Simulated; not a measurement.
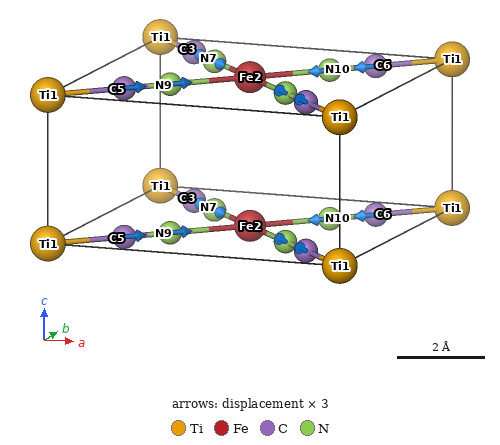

This is a relaxation of a crystal of TiFeC4N4 (a generated structure, set up in P4/mmm) (coarse preliminary run). The starting structure is drawn; blue arrows show the displacements (the part carried along by the change of the cell is left out), 3 times their true length.

Style: ball-and-stick. Shown: the cell of the calculation, slightly off an axis.

Method: DFT PBE, scalar-relativistic, plane waves, PAW. Settings: plane-wave cutoff 420 eV; k-point mesh 4 × 4 × 6; occupations gaussian; smearing width 0.1 eV; collinear spin; cell and atoms relaxed; force threshold 0.04 eV/Å; at most 70 steps.

> What did the optimiser do to the structure, and how much energy did it gain?

The largest moves relative to the cell, 0.19 Å, are those of C and N atoms. By element the largest moves are C 0.19 Å, N 0.19 Å. Fe and Ti stay in place. The volume changes by −4.1 %, with a = b 7.266 → 7.303 Å (+0.5 %), c 3.523 → 3.345 Å (−5.1 %). Near-neighbour distances that change, for instance: C–Ti 1.938 → 2.142 Å, Fe–N 2.030 → 1.848 Å, C–N 1.170 → 1.174 Å. The space group stays P4/mmm (No. 123). Over 5 accepted moves (6 points after the start) the energy falls by 217 meV per atom. Largest force component: 2 eV/Å at the start, 0.0064 eV/Å at the end. Pressure: 3.84 GPa at the start and −0.06 GPa at the end. The SCF was repeated once at an unchanged geometry on a basis and grid sized afresh for the cell, which shifted the energy by 1.0 meV per atom at most. The program noted that the starting moments weren't kept. The run may lie on a higher electronic state than the lowest, so the end point isn't shown to be the ground-state structure.

Limits of the set-up: layers or molecules are held without a dispersion correction, so their spacing is unreliable.

Cost: the PBE cell relaxation behind this (10 atoms in its input) took 7.4 min on one thread of Intel Xeon Platinum 8259CL (Skylake/Cascade Lake), with a peak memory of 1.1 GiB. The command was `dft run input.yaml --threads 1 --pin off --max-ram 2560MiB --backend cpu --events-out ev --progress --plain --runs-dir out`. The host was shared, so the time is rough. The program was a development build.
